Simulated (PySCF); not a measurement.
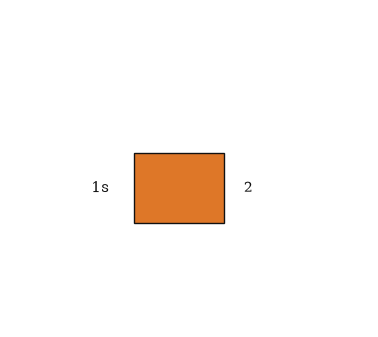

*The outer shells of the nominal configuration: a box for each of the 2l + 1 orbitals, shaded by the share of the shell that is filled, with the electron count at the right.*

B³⁺: atomic calculation

System: B³⁺, configuration 1s2, multiplicity 1.
Method: unrestricted M06, dyall-av3z, non-relativistic, point nucleus (PySCF).

Summary:

| quantity | value |
| --- | --- |
| outcome | converged |
| total energy | −22.049886 hartree |
| kinetic energy | 22.004362 hartree |
| static polarisability | 0.0201 bohr³ |
| C₆ of the like pair | 0.00267 hartree bohr⁶ |
| SCF iterations | 5 |
| hardware | 1 CPU thread, shared host |
| CPU time | 1.5 s (integrals apart) |

Input:
```python
from pyscf import gto, scf, dft, mp, cc
import basis_set_exchange as bse
mol = gto.M(atom="B 0 0 0", charge=3, spin=0, symmetry="D2h",
            basis=gto.basis.parse(bse.get_basis("dyall-av3z", elements=["B"], fmt="nwchem")))
mf = dft.UKS(mol, xc="M06")
mf.irrep_nelec = {'Ag': (1, 1)}
mf.kernel()
```

The script is an equivalent of what the driver set up; the driver started from orbitals of its own, so the log can be shorter than this script's would be, and it computed the properties (radii, ⟨L²⟩, response) afterwards. It held the occupations shell by shell, which the script's counts by irreducible representation don't always enforce.

Output (extracts):
```
damping factor = 0
level_shift factor = 0
DIIS = <class 'pyscf.scf.diis.CDIIS'>
diis_start_cycle = 1
diis_space = 10
diis_damp = 0
SCF conv_tol = 1e-09
SCF conv_tol_grad = None
number electrons alpha = 1  beta = 1
XC functionals = M06
    Y. Zhao and D. G. Truhlar.,  Theor. Chem. Acc. 120, 215 (2008)
    Y. Zhao and D. G. Truhlar.,  Theor. Chem. Acc. 120, 215 (2008)
cycle= 1 E= -22.0498603990046  delta_E= -0.002  |g|= 0.208  |ddm|= 0.0294
cycle= 2 E= -22.0498855489194  delta_E= -2.51e-05  |g|= 0.0372  |ddm|= 0.00194
cycle= 3 E= -22.0498863420388  delta_E= -7.93e-07  |g|= 0.00235  |ddm|= 0.000177
cycle= 4 E= -22.0498863471059  delta_E= -5.07e-09  |g|= 0.000176  |ddm|= 1.97e-05
cycle= 5 E= -22.0498863471421  delta_E= -3.62e-11  |g|= 1.94e-05  |ddm|= 1.12e-06
converged SCF energy = -22.0498863471421  <S^2> = 6.6613381e-16  2S+1 = 1
```

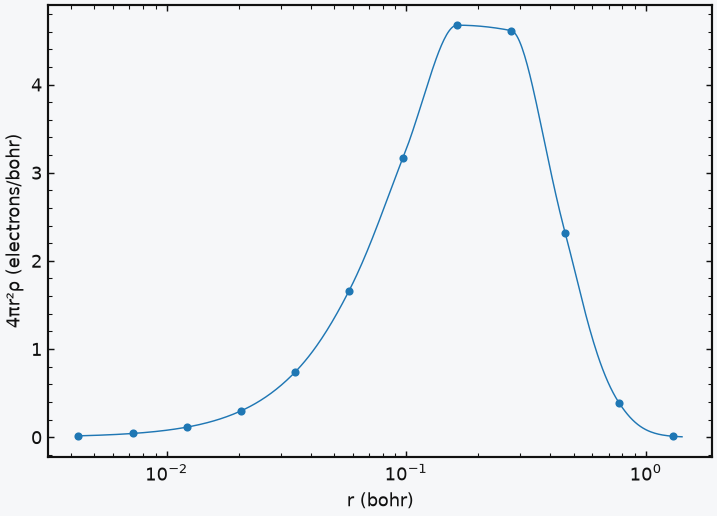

*Spherically averaged radial density 4πr²ρ of the mean field; markers are the stored points, which are sparse, and the line is a monotone interpolation between them.*

The largest stored value is 4.67 electrons/bohr at r = 0.16 bohr. Root-mean-square radii of the shells: 1s 0.378 bohr.
